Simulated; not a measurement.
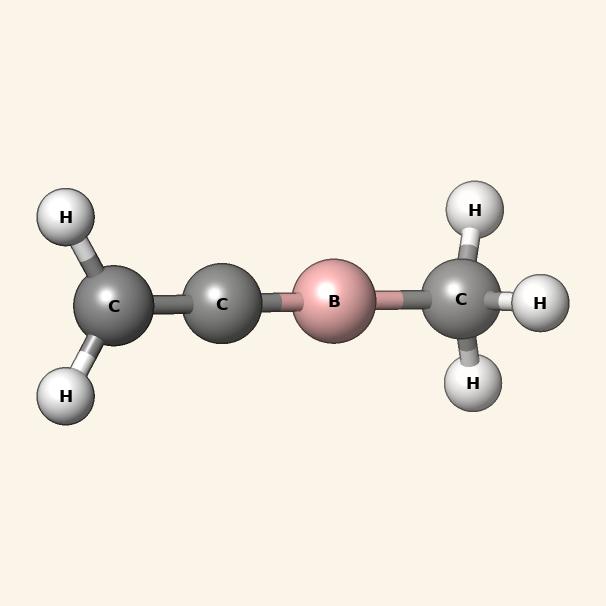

A ball-and-stick model of a molecule. Every bond is drawn as one stick, whatever its order.

Computed geometry: PBE0-D4/def2-TZVP optimisation. No frequency run is at hand to confirm it as a minimum.

**What is the molecular formula?**

C3H5B, 9 atoms: 3 carbon, 5 hydrogen and 1 boron.

**How many atoms are distinct by symmetry?**

7: 1 C, 1 C, 1 B, 1 C, 2 H, 2 H, 1 H.

**What is the point group of this geometry?**

Cs.

Run time: a run of the PBE0-D4/def2-TZVP calculation behind this (9 atoms in its input) needed 25 s on 2 threads of Arm Neoverse V2. The host was shared with other jobs. The program was a development build.
